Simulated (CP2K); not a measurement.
# Core excitations of 1-propanol at the O K edge

1-propanol (C₃H₈O) as a free molecule: its O 1s excitations, computed by linear-response time-dependent DFT in CP2K (PBE with 45 % exact exchange, aug-cc-pVDZ basis) at a relaxed geometry; the core level is corrected by the GW2X method. Each line is drawn as a Gaussian of 0.4 eV full width. The dashed line marks the ionisation threshold.

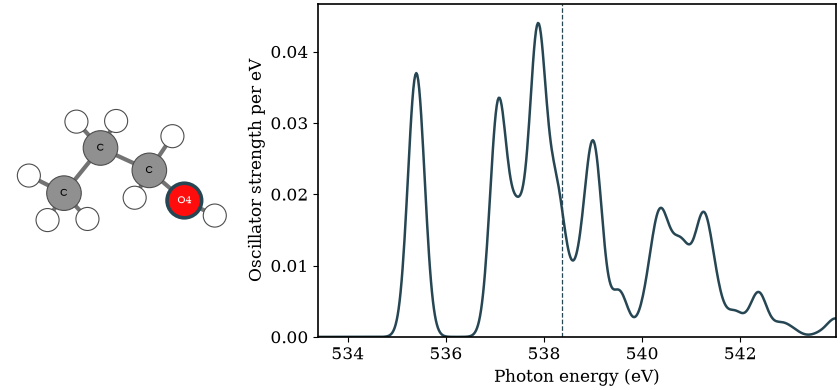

The first maximum lies at 535.4 eV, 3.0 eV below the threshold at 538.4 eV. Measured lines are widened by vibrations, which aren't included, and lines and thresholds may lie up to about 3 eV away. Above the threshold the continuum is cut into single lines by the finite basis, so their positions mean little.

Measured cost: 19 s on 2 threads of Arm Neoverse V1, shared host (CP2K, core-level spectrum, PBEh(45%), all-electron, C3H8O, 12 atoms, basis aug-cc-pVDZ).
